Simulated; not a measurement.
## LaN (model cell, started as CsCl type), mode at q = (0, -0.5, -0.5) of 126.0i cm⁻¹, pattern of space group no. 129: energy from the parent against largest atomic shift, fitted and tested on a withheld row

System: LaN (model cell, started as CsCl type), mode at q = (0, -0.5, -0.5) of 126.0i cm⁻¹, pattern of space group no. 129, 2 La and 2 N in the cell. Cell as run: a = 3.124, b = 4.418, c = 4.418 Å, angles 90.0, 90.0, 90.0°, 4 atoms. From the study “LaN (model cell, started as CsCl type): following an unstable mode”.

Method: DFT PBEsol, scalar-relativistic, plane waves, PAW. Settings shared by all rows: cutoff 420 eV. Each path keeps the symmetry of its pattern, so a lower phase may lie along a pattern not tried. Spin-orbit coupling is left out, which can matter for the heavy elements here. A phonon run warned that its eigensolver left some bands unconverged in a pass. The starting cell was built on a prototype and not taken from a measurement, so the phase need not exist.

Results; the value marked ? is withheld:

| largest atomic shift (Å) | energy from the parent (meV/atom) |
| --- | --- |
| 0 | 0.0 |
| 0.04 | -3.3 |
| 0.08 | -13.0 |
| 0.14 | -39.2 |
| 0.22 | -92.3 |
| 0.32 | ? |
| 0.45 | -263.0 |
| 0.6 | -287.8 |

**Question.** Fit the rows given and predict the energy from the parent at largest atomic shift = 0.32 Å.

**Law.** Measured from the parent, where it is zero, the energy is expanded in even powers of the amplitude, as for a mode whose two signs are alike. In symbols, E = c2 u² + c4 u⁴ + c6 u⁶, with energy from the parent in meV/atom.

**Fit.** Least squares on 6 rows gives c2 = -2112.21, c4 = 4491.77 and c6 = -2347.71.

| largest atomic shift (Å) | computed | fit | computed − fit |
| --- | --- | --- | --- |
| 0.04 | -3.3 | -3.37 | 0.07 |
| 0.08 | -13.0 | -13.33 | 0.33 |
| 0.14 | -39.2 | -39.69 | 0.49 |
| 0.22 | -92.3 | -91.97 | -0.33 |
| 0.45 | -263.0 | -263.03 | 0.03 |
| 0.6 | -287.8 | -287.80 | 0.00 |

The quadratic term is negative, so the parent is unstable along this mode; the fit's minimum lies at u = 0.558 Å, 293 meV/atom down.

**Prediction.** At largest atomic shift = 0.32 Å the law predicts -171.71 meV/atom. The computed value is -172.8 meV/atom, 1.09 below the prediction (0.6 % of it). The row lies between fitted rows, so this is an interpolation. The miss is 3.9 times the rms residual of the fit, 0.28.

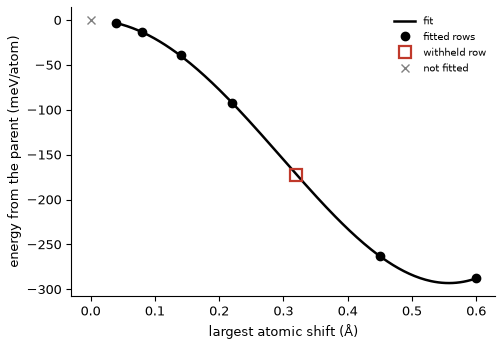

The rows, the fitted law and the withheld row.

Wall times in the study that this comes from, which may hold more runs than are used here (PBEsol, LaN, cutoff 420 eV), all on 4 threads of Arm Neoverse N1, shared host:

| run | atoms | k-mesh | q-mesh | runs | wall time |
| --- | --- | --- | --- | --- | --- |
| SCF | 2 | 6×6×6 | – | 1 | 0.54 s |
| cell relaxation | 2 | 6×6×6 | – | 1 | 1.8 s |
| cell relaxation | 2 | 12×12×12 | – | 7 | 2.4 s to 2.8 min each |
| SCF | 2 | 12×12×12 | – | 29 | 1.1 to 13 s each |
| DFPT phonons | 2 | 12×12×12 | – | 3 | 9.7 to 29 s each |
| DFPT phonons | 2 | 12×12×12 | 4×4×4 | 1 | 4.6 min |
| cell relaxation | 2 | 9×9×9 | – | 1 | 8.9 s |
| DFPT phonons and Raman tensors | 2 | 9×9×9 | – | 1 | 2.8 min |
| SCF | 4 | 12×8×8 | – | 8 | 3.4 to 3.8 s each |

[Hosts, paths, dates, database ids (printed as entryN), source tags and the programs' standing remarks are cut or masked in the printed files.]
